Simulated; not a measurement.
## Run report: CH3AlF2O, geometry relaxation (part 1 of 2)

- system: CH3AlF2O, SMILES C[O][Al]([F])[F]
- method: HF/STO-3G, RHF

The geometry comes from this level: PBE0-D4/def2-TZVP. Figures and captions count atoms from 1; the log counts them from 0 in places.

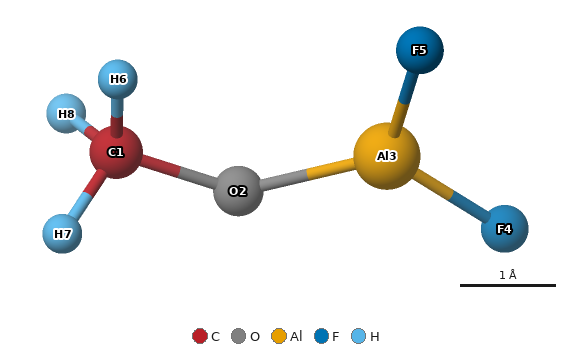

Fig. 1: The starting structure (ball-and-stick view, seen at a tilt; atoms are numbered from 1 in the order of the input). Sticks mark near contacts. Bond lengths as drawn: Al–F 1.63 to 1.64 Å, Al–O 1.66 Å, C–H 1.09 to 1.10 Å and C–O 1.40 Å.

### Input file
```yaml
crystal:
  periodic: [false, false, false]
  atoms:
    - symbol: C
      position_ang: [-0.239000, 0.900700, 0.881500]
    - symbol: O
      position_ang: [-0.459800, -0.316300, 0.222600]
    - symbol: Al
      position_ang: [0.227600, -1.156300, -1.035300]
    - symbol: F
      position_ang: [-0.392600, -2.602700, -1.474500]
    - symbol: F
      position_ang: [1.520300, -0.581200, -1.861800]
    - symbol: H
      position_ang: [0.609600, 1.454200, 0.465200]
    - symbol: H
      position_ang: [-0.042800, 0.715700, 1.941600]
    - symbol: H
      position_ang: [-1.131100, 1.528900, 0.804800]
basis:
  gaussian: {orbitals: STO-3G}
hamiltonian: {xc: hf}
relax: {f_tol: 0.002}
output: {orbitals: {seedname: orbitals}}
```

Machine: 1 thread of AMD EPYC (Zen 5), 16 GiB of memory available, shared host.

Command:
```bash
dft run job.yaml --threads 1 --pin off --max-ram 3480MiB --events-out events.jsonl --progress --plain --runs-dir runs
```

### Output
```
The last accepted step is kept in runs//last_step.txt (removed where the run ends without a failure and the disk answers)
Functional definition: HF
  name "HF"
  exchange = exact_x
  correlation = 0
460 factors; integrals over basis functions are off by at most 1.3e-5 eV
mean field evaluation 1: about -14913.5719 eV, gradient 3.1e1 eV
mean field evaluation 2: about -14913.6699 eV, gradient 3.1e1 eV
mean field evaluation 4: about -14917.3488 eV, gradient 1.5e0 eV
mean field evaluation 8: about -14917.3601 eV, gradient 3.3e-2 eV
mean field -14917.36009989 eV, -548.2028723210 hartree, gradient 7.4e-5 eV, S^2 0.000000; 0 other end points of the search recorded, 0 dependent functions left out
the calculation of the forces begins
reference -14917.36009989 eV, -548.2028723210 hartree; 24, 24 occupied and 8, 8 virtual orbitals, 460 factors
relax step   1: F+E_penalty+E_count = -14917.36009989 eV  Δ(F+E_penalty+E_count) = +0.000e0 eV  max|allowed force component| = 1.356e0 eV/Å  Δτ_max = 0.0000 Å  (23 SCF iters, accepted)
these checks for a lower state are left out or cut short: starts, cluster_reference, orbital_swaps, neighbouring_geometries, increment
460 factors; integrals over basis functions are off by at most 1.5e-5 eV
mean field evaluation 16: about -14917.4791 eV, gradient 2.5e-5 eV
mean field -14917.47905097 eV, -548.2072436926 hartree, gradient 2.5e-5 eV, S^2 0.000000; 0 other end points of the search recorded, 0 dependent functions left out
[... from here on the field's lines of each further geometry are left out, up to the last ...]
relax step   2: F+E_penalty+E_count = -14917.47905097 eV  Δ(F+E_penalty+E_count) = -1.190e-1 eV  max|allowed force component| = 6.210e-1 eV/Å  Δτ_max = 0.0773 Å  (23 SCF iters, accepted)
relax step   3: F+E_penalty+E_count = -14917.54547801 eV  Δ(F+E_penalty+E_count) = -6.643e-2 eV  max|allowed force component| = 4.576e-1 eV/Å  Δτ_max = 0.1404 Å  (30 SCF iters, accepted)
relax step   4: F+E_penalty+E_count = -14917.56090796 eV  Δ(F+E_penalty+E_count) = -1.543e-2 eV  max|allowed force component| = 3.242e-1 eV/Å  Δτ_max = 0.0653 Å  (23 SCF iters, accepted)
relax step   5: F+E_penalty+E_count = -14917.56472269 eV  Δ(F+E_penalty+E_count) = -3.815e-3 eV  max|allowed force component| = 1.300e-1 eV/Å  Δτ_max = 0.0499 Å  (23 SCF iters, accepted)
relax step   6: F+E_penalty+E_count = -14917.56543233 eV  Δ(F+E_penalty+E_count) = -7.096e-4 eV  max|allowed force component| = 9.391e-2 eV/Å  Δτ_max = 0.0152 Å  (24 SCF iters, accepted)
relax step   7: F+E_penalty+E_count = -14917.56498301 eV  Δ(F+E_penalty+E_count) = +4.493e-4 eV  max|allowed force component| = 8.531e-2 eV/Å  Δτ_max = 0.0267 Å  (23 SCF iters, rejected (line search))
relax step   8: F+E_penalty+E_count = -14917.56645270 eV  Δ(F+E_penalty+E_count) = -1.020e-3 eV  max|allowed force component| = 5.303e-3 eV/Å  Δτ_max = 0.0133 Å  (24 SCF iters, accepted)
relax step   9: F+E_penalty+E_count = -14917.56659141 eV  Δ(F+E_penalty+E_count) = -1.387e-4 eV  max|allowed force component| = 5.370e-3 eV/Å  Δτ_max = 0.0190 Å  (24 SCF iters, accepted)
relax step  10: F+E_penalty+E_count = -14917.56663780 eV  Δ(F+E_penalty+E_count) = -4.639e-5 eV  max|allowed force component| = 1.441e-2 eV/Å  Δτ_max = 0.0066 Å  (25 SCF iters, accepted)
relax step  11: F+E_penalty+E_count = -14917.56674129 eV  Δ(F+E_penalty+E_count) = -1.035e-4 eV  max|allowed force component| = 3.879e-2 eV/Å  Δτ_max = 0.0177 Å  (24 SCF iters, accepted)
relax step  12: F+E_penalty+E_count = -14917.56512237 eV  Δ(F+E_penalty+E_count) = +1.619e-3 eV  max|allowed force component| = 2.505e-1 eV/Å  Δτ_max = 0.1011 Å  (29 SCF iters, rejected (line search))
relax step  13: F+E_penalty+E_count = -14917.56727373 eV  Δ(F+E_penalty+E_count) = -5.324e-4 eV  max|allowed force component| = 2.561e-2 eV/Å  Δτ_max = 0.0296 Å  (23 SCF iters, accepted)
relax step  14: F+E_penalty+E_count = -14917.56711637 eV  Δ(F+E_penalty+E_count) = +1.574e-4 eV  max|allowed force component| = 2.377e-1 eV/Å  Δτ_max = 0.0979 Å  (29 SCF iters, rejected (line search))
relax step  15: F+E_penalty+E_count = -14917.56721862 eV  Δ(F+E_penalty+E_count) = +5.510e-5 eV  max|allowed force component| = 6.900e-2 eV/Å  Δτ_max = 0.0489 Å  (23 SCF iters, rejected (line search))
relax step  16: F+E_penalty+E_count = -14917.56777415 eV  Δ(F+E_penalty+E_count) = -5.004e-4 eV  max|allowed force component| = 1.897e-2 eV/Å  Δτ_max = 0.0244 Å  (23 SCF iters, accepted)
relax step  17: F+E_penalty+E_count = -14917.56861364 eV  Δ(F+E_penalty+E_count) = -8.395e-4 eV  max|allowed force component| = 8.836e-2 eV/Å  Δτ_max = 0.0488 Å  (23 SCF iters, accepted)
relax step  18: F+E_penalty+E_count = -14917.56891046 eV  Δ(F+E_penalty+E_count) = -2.968e-4 eV  max|allowed force component| = 1.957e-1 eV/Å  Δτ_max = 0.0539 Å  (23 SCF iters, accepted)
relax step  19: F+E_penalty+E_count = -14917.57005964 eV  Δ(F+E_penalty+E_count) = -1.149e-3 eV  max|allowed force component| = 1.335e-1 eV/Å  Δτ_max = 0.0250 Å  (24 SCF iters, accepted)
relax step  20: F+E_penalty+E_count = -14917.57190841 eV  Δ(F+E_penalty+E_count) = -1.849e-3 eV  max|allowed force component| = 5.995e-2 eV/Å  Δτ_max = 0.0432 Å  (23 SCF iters, accepted)
relax step  21: F+E_penalty+E_count = -14917.57363105 eV  Δ(F+E_penalty+E_count) = -1.723e-3 eV  max|allowed force component| = 1.129e-1 eV/Å  Δτ_max = 0.0729 Å  (23 SCF iters, accepted)
relax step  22: F+E_penalty+E_count = -14917.57291321 eV  Δ(F+E_penalty+E_count) = +7.178e-4 eV  max|allowed force component| = 2.878e-1 eV/Å  Δτ_max = 0.1050 Å  (30 SCF iters, rejected (line search))
relax step  23: F+E_penalty+E_count = -14917.57494300 eV  Δ(F+E_penalty+E_count) = -1.312e-3 eV  max|allowed force component| = 9.683e-2 eV/Å  Δτ_max = 0.0525 Å  (23 SCF iters, accepted)
relax step  24: F+E_penalty+E_count = -14917.57620249 eV  Δ(F+E_penalty+E_count) = -1.259e-3 eV  max|allowed force component| = 1.339e-1 eV/Å  Δτ_max = 0.0869 Å  (23 SCF iters, accepted)
relax step  25: F+E_penalty+E_count = -14917.57760249 eV  Δ(F+E_penalty+E_count) = -1.400e-3 eV  max|allowed force component| = 5.632e-2 eV/Å  Δτ_max = 0.0172 Å  (24 SCF iters, accepted)
relax step  26: F+E_penalty+E_count = -14917.57856719 eV  Δ(F+E_penalty+E_count) = -9.647e-4 eV  max|allowed force component| = 2.621e-2 eV/Å  Δτ_max = 0.0479 Å  (23 SCF iters, accepted)
relax step  27: F+E_penalty+E_count = -14917.57907500 eV  Δ(F+E_penalty+E_count) = -5.078e-4 eV  max|allowed force component| = 7.972e-2 eV/Å  Δτ_max = 0.0615 Å  (23 SCF iters, accepted)
relax step  28: F+E_penalty+E_count = -14917.57666571 eV  Δ(F+E_penalty+E_count) = +2.409e-3 eV  max|allowed force component| = 2.048e-1 eV/Å  Δτ_max = 0.0787 Å  (23 SCF iters, rejected (line search))
relax step  29: F+E_penalty+E_count = -14917.57962869 eV  Δ(F+E_penalty+E_count) = -5.537e-4 eV  max|allowed force component| = 7.020e-2 eV/Å  Δτ_max = 0.0324 Å  (24 SCF iters, accepted)
relax step  30: F+E_penalty+E_count = -14917.57986592 eV  Δ(F+E_penalty+E_count) = -2.372e-4 eV  max|allowed force component| = 5.966e-2 eV/Å  Δτ_max = 0.0278 Å  (24 SCF iters, accepted)
relax step  31: F+E_penalty+E_count = -14917.58012323 eV  Δ(F+E_penalty+E_count) = -2.573e-4 eV  max|allowed force component| = 4.674e-2 eV/Å  Δτ_max = 0.0284 Å  (24 SCF iters, accepted)
relax step  32: F+E_penalty+E_count = -14917.58021032 eV  Δ(F+E_penalty+E_count) = -8.710e-5 eV  max|allowed force component| = 4.452e-2 eV/Å  Δτ_max = 0.0310 Å  (24 SCF iters, accepted)
relax step  33: F+E_penalty+E_count = -14917.58030586 eV  Δ(F+E_penalty+E_count) = -9.554e-5 eV  max|allowed force component| = 4.289e-2 eV/Å  Δτ_max = 0.0158 Å  (24 SCF iters, accepted)
relax step  34: F+E_penalty+E_count = -14917.58034346 eV  Δ(F+E_penalty+E_count) = -3.760e-5 eV  max|allowed force component| = 3.499e-2 eV/Å  Δτ_max = 0.0024 Å  (25 SCF iters, accepted)
relax step  35: F+E_penalty+E_count = -14917.58039029 eV  Δ(F+E_penalty+E_count) = -4.683e-5 eV  max|allowed force component| = 1.867e-3 eV/Å  Δτ_max = 0.0046 Å  (25 SCF iters, accepted)
relax step  36: F+E_penalty+E_count = -14917.58039778 eV  Δ(F+E_penalty+E_count) = -7.489e-6 eV  max|allowed force component| = 1.637e-3 eV/Å  Δτ_max = 0.0071 Å  (25 SCF iters, accepted)
relax step  37: F+E_penalty+E_count = -14917.58040200 eV  Δ(F+E_penalty+E_count) = -4.220e-6 eV  max|allowed force component| = 2.133e-3 eV/Å  Δτ_max = 0.0098 Å  (25 SCF iters, accepted)
the calculation of the forces begins
reference -14917.58040252 eV, -548.2109682935 hartree; 24, 24 occupied and 8, 8 virtual orbitals, 461 factors
relax step  38: F+E_penalty+E_count = -14917.58040252 eV  Δ(F+E_penalty+E_count) = -5.255e-7 eV  max|allowed force component| = 1.058e-3 eV/Å  Δτ_max = 0.0013 Å  (25 SCF iters, accepted)
461 factors; integrals over basis functions are off by at most 2.2e-5 eV
mean field evaluation 288: about -14917.5804 eV, gradient 2.8e-2 eV
```

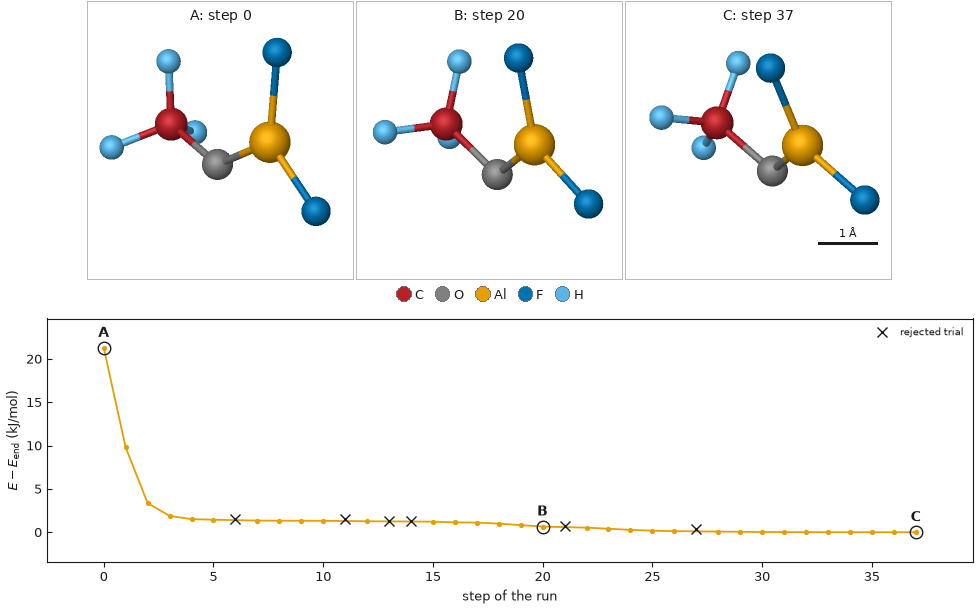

Fig. 2: Frames of the relaxation (ball-and-stick view, seen at a tilt) above the curves, on which the letters mark them (the first geometry is step 0 here and step 1 in the log).

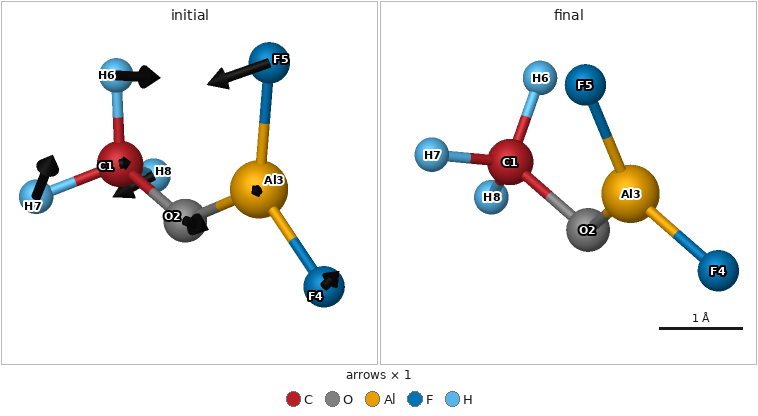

Fig. 3: Before (left) and after (right) the relaxation, at one scale (ball-and-stick view, seen at a tilt). The black arrows give the displacements, at true length. The energy falls by 21.3 kJ/mol in 37 geometry steps. The largest force component goes from 1.4 to 0.0011 eV/Å. The line search rejected the trial steps at points 6, 11, 13, 14, 21, 27 (counted from 0) and went back. The largest move after the best rigid fit is that of F5, 0.82 Å. Largest moves by element: F 0.82 Å, H 0.78 Å, O 0.39 Å, C 0.14 Å, Al 0.12 Å. Distances before and after: Al3–F5 1.639 → 1.602 Å, Al3–F4 1.634 → 1.601 Å, C1–O2 1.401 → 1.419 Å. Among the angles that change: C1–O2–Al3 136.9° → 118.7°, O2–C1–H7 109.7° → 113.3°. (Atoms are counted from 1 in the order of the input.)

```
mean field -14917.58040252 eV, -548.2109682935 hartree, gradient 2.2e-5 eV, S^2 0.000000; 1 other end points of the search recorded, 0 dependent functions left out
the calculation of the forces begins
reference -14917.58040252 eV, -548.2109682935 hartree; 24, 24 occupied and 8, 8 virtual orbitals, 461 factors
Total energy: -14917.58040252 eV, -548.2109682935 hartree
Atom 0 at    -0.274897     0.889921     0.725196 Å, force     0.001058     0.000377    -0.000318 eV/Å
Atom 1 at    -0.802206    -0.247233     0.060643 Å, force    -0.000357    -0.000348     0.000155 eV/Å
Atom 2 at     0.212672    -1.156786    -0.896237 Å, force    -0.000188     0.000217     0.000197 eV/Å
Atom 3 at    -0.386545    -2.439251    -1.643281 Å, force    -0.000084    -0.000097    -0.000166 eV/Å
Atom 4 at     1.756758    -0.770965    -1.076022 Å, force     0.000189     0.000014     0.000003 eV/Å
Atom 5 at     0.121294     1.649380     0.038976 Å, force    -0.000446     0.000079     0.000186 eV/Å
Atom 6 at     0.532664     0.647054     1.427694 Å, force    -0.000510     0.000089     0.000250 eV/Å
Atom 7 at    -1.067540     1.370878     1.307130 Å, force     0.000338    -0.000330    -0.000306 eV/Å
Dipole moment:     0.108075     0.109202     0.046795 e Å
```

### Trajectory as extended XYZ (Å, eV, eV/Å), 38 frames, from step=1 to step=38
```
8
Properties=species:S:1:pos:R:3:forces:R:3 step=1 energy=-14917.36010
C    -0.2390    0.9007    0.8815    0.4000  -0.5365  -0.7581
O    -0.4598   -0.3163    0.2226   -0.3409  -1.3555  -0.6447
Al    0.2276   -1.1563   -1.0353    0.5363   0.3592  -0.2555
F    -0.3926   -2.6027   -1.4745    0.4050   1.1853   0.4583
F     1.5203   -0.5812   -1.8618   -1.1186  -0.4534   0.7466
H     0.6096    1.4542    0.4652    0.0626   0.3245   0.1708
H    -0.0428    0.7157    1.9416    0.0682   0.2085   0.1828
H    -1.1311    1.5289    0.8048   -0.0127   0.2679   0.0997
8
Properties=species:S:1:pos:R:3:forces:R:3 step=2 energy=-14917.47905
C    -0.2343    0.8720    0.8567    0.2206   0.0340  -0.1859
O    -0.5024   -0.3586    0.2334   -0.4026  -0.4040   0.0972
Al    0.2162   -1.1470   -1.0173    0.5479   0.0648  -0.4805
F    -0.3717   -2.5810   -1.4794    0.1857   0.6210   0.2668
F     1.4944   -0.5359   -1.8047   -0.6045  -0.2438   0.4055
H     0.6171    1.4235    0.4360    0.0170  -0.0308  -0.0381
H    -0.0226    0.7310    1.9249    0.0130  -0.0168  -0.0383
H    -1.1044    1.5390    0.7946    0.0230  -0.0244  -0.0267
8
Properties=species:S:1:pos:R:3:forces:R:3 step=3 energy=-14917.54548
C    -0.2303    0.8402    0.8300    0.2500   0.2860  -0.0363
O    -0.5782   -0.4053    0.2716   -0.4576   0.0257   0.4535
Al    0.1982   -1.1177   -0.9815    0.2539  -0.1123  -0.3095
F    -0.3352   -2.5362   -1.4811   -0.0789  -0.1875  -0.0633
F     1.4562   -0.4469   -1.7032    0.1241   0.1214  -0.0367
H     0.6353    1.3254    0.3480   -0.1792  -0.0749   0.1174
H     0.0163    0.7359    1.8970   -0.0292   0.0247  -0.1381
H    -1.0702    1.5476    0.7632    0.1169  -0.0831   0.0131
8
Properties=species:S:1:pos:R:3:forces:R:3 step=4 energy=-14917.56091
C    -0.2267    0.8280    0.8180    0.0707   0.1997   0.0801
O    -0.6179   -0.4285    0.2959   -0.1786   0.2038   0.3242
Al    0.1911   -1.1145   -0.9645    0.1057  -0.1701  -0.2633
F    -0.3212   -2.5319   -1.4963   -0.0146  -0.1026  -0.0449
F     1.4419   -0.4001   -1.6599    0.0790   0.0760  -0.0074
H     0.6387    1.2864    0.3180   -0.0682  -0.0907   0.0006
H     0.0330    0.7488    1.8816   -0.0084  -0.0475  -0.0571
H    -1.0467    1.5549    0.7513    0.0145  -0.0685  -0.0322
8
Properties=species:S:1:pos:R:3:forces:R:3 step=5 energy=-14917.56472
C    -0.2248    0.8254    0.8140   -0.0326  -0.0343  -0.0134
O    -0.6485   -0.4345    0.3121    0.0466   0.1170   0.0093
Al    0.1717   -1.1050   -0.9671    0.0306  -0.1300   0.0392
F    -0.3016   -2.5376   -1.5034    0.0001   0.0334  -0.0330
F     1.4379   -0.3710   -1.6197   -0.0406   0.0196  -0.0018
H     0.6380    1.2543    0.2894    0.0039   0.0072   0.0051
H     0.0540    0.7494    1.8721   -0.0269   0.0023  -0.0284
H    -1.0345    1.5620    0.7465    0.0189  -0.0152   0.0231
8
Properties=species:S:1:pos:R:3:forces:R:3 step=6 energy=-14917.56543
C    -0.2254    0.8268    0.8107    0.0025  -0.0468   0.0160
O    -0.6557   -0.4282    0.3036    0.0149   0.0939   0.0140
Al    0.1708   -1.1103   -0.9645    0.0390  -0.0688   0.0472
F    -0.2991   -2.5414   -1.5058   -0.0107   0.0062  -0.0330
F     1.4390   -0.3709   -1.6053   -0.0078   0.0122  -0.0276
H     0.6318    1.2613    0.2821    0.0140  -0.0103  -0.0171
H     0.0648    0.7415    1.8650   -0.0285   0.0093  -0.0213
H    -1.0340    1.5642    0.7582   -0.0234   0.0044   0.0218
8
Properties=species:S:1:pos:R:3:forces:R:3 step=7 energy=-14917.56498 accepted=F
C    -0.2247    0.8288    0.8121   -0.0334  -0.0583  -0.0147
O    -0.6519   -0.4275    0.3076    0.0530  -0.0468  -0.0253
Al    0.1871   -1.1236   -0.9480   -0.0853   0.0522  -0.0453
F    -0.3083   -2.5363   -1.5187    0.0434   0.0336   0.0395
F     1.4343   -0.3673   -1.6137   -0.0196  -0.0472   0.0420
H     0.6343    1.2565    0.2810   -0.0003   0.0521   0.0252
H     0.0584    0.7494    1.8684    0.0169   0.0010  -0.0103
H    -1.0370    1.5629    0.7554    0.0253   0.0135  -0.0111
8
Properties=species:S:1:pos:R:3:forces:R:3 step=8 energy=-14917.56645
C    -0.2266    0.8296    0.8110    0.0053   0.0002  -0.0017
O    -0.6541   -0.4224    0.2985   -0.0008   0.0020  -0.0027
Al    0.1793   -1.1182   -0.9578    0.0024   0.0004   0.0050
F    -0.3050   -2.5396   -1.5125    0.0000   0.0015  -0.0015
F     1.4447   -0.3808   -1.6069   -0.0008  -0.0022  -0.0013
H     0.6258    1.2708    0.2794   -0.0023  -0.0020  -0.0007
H     0.0682    0.7405    1.8633   -0.0009   0.0006   0.0004
H    -1.0402    1.5629    0.7690   -0.0028  -0.0004   0.0026
8
Properties=species:S:1:pos:R:3:forces:R:3 step=9 energy=-14917.56659
C    -0.2287    0.8313    0.8087   -0.0017  -0.0003   0.0008
O    -0.6632   -0.4152    0.2886   -0.0004   0.0054   0.0021
Al    0.1810   -1.1195   -0.9559    0.0013   0.0008  -0.0002
F    -0.3053   -2.5391   -1.5130   -0.0003   0.0000   0.0002
F     1.4557   -0.3897   -1.5954    0.0007  -0.0018   0.0011
H     0.6143    1.2795    0.2682   -0.0009   0.0018  -0.0010
H     0.0827    0.7324    1.8554    0.0023  -0.0040  -0.0022
H    -1.0443    1.5632    0.7876   -0.0010  -0.0018  -0.0008
8
Properties=species:S:1:pos:R:3:forces:R:3 step=10 energy=-14917.56664
C    -0.2292    0.8322    0.8077    0.0045   0.0042   0.0046
O    -0.6652   -0.4125    0.2854   -0.0117  -0.0112  -0.0033
Al    0.1812   -1.1208   -0.9551    0.0028   0.0144   0.0035
F    -0.3057   -2.5393   -1.5141   -0.0029  -0.0055   0.0005
F     1.4587   -0.3924   -1.5902    0.0073  -0.0026  -0.0037
H     0.6105    1.2834    0.2645   -0.0030   0.0002   0.0002
H     0.0878    0.7294    1.8524    0.0027   0.0017  -0.0028
H    -1.0459    1.5630    0.7935    0.0003  -0.0012   0.0010
```

Run time: the run behind this (8 atoms in its input) needed 15 s on one thread of AMD EPYC 9R45 (Zen 5). The machine was shared with other jobs. The program was a development build.
